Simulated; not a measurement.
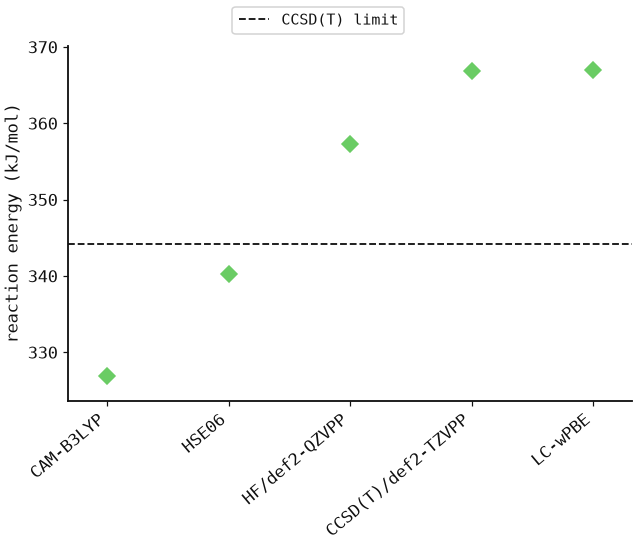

Electronic reaction energy of GeCl₄ ([Cl][Ge]([Cl])([Cl])[Cl]) → Cl₂ (ClCl) + GeCl₂ ([Cl][Ge][Cl]) [singlet] (SMILES in brackets) at several levels (functionals in def2-TZVPP unless a basis is named), isolated molecules at PBE0-D4 triple-zeta geometries, minima by their frequencies, no zero-point or thermal terms. The line is frozen-core CCSD(T) at the basis limit (MP2 extrapolated from triple and quadruple zeta, plus CCSD(T) less MP2 in a smaller set). The distance of CCSD(T)/def2-TZVPP to the limit includes basis error. The limit lies 22.7 kJ/mol from CCSD(T)/def2-TZVPP, so the line itself is uncertain by a part of that.

> Which level comes closest to the line (CCSD(T) limit), and which misses most?

Closest HSE06 (340.2 kJ/mol), against 344.2 kJ/mol; farthest LC-wPBE (366.9 kJ/mol).

> What range do the values span, the line included?

From 326.8 kJ/mol (CAM-B3LYP) to 366.9 kJ/mol (LC-wPBE).

Note: no scalar relativity up to krypton; outer-core shells are correlated without core-valence functions, which makes the correlated values less sure.
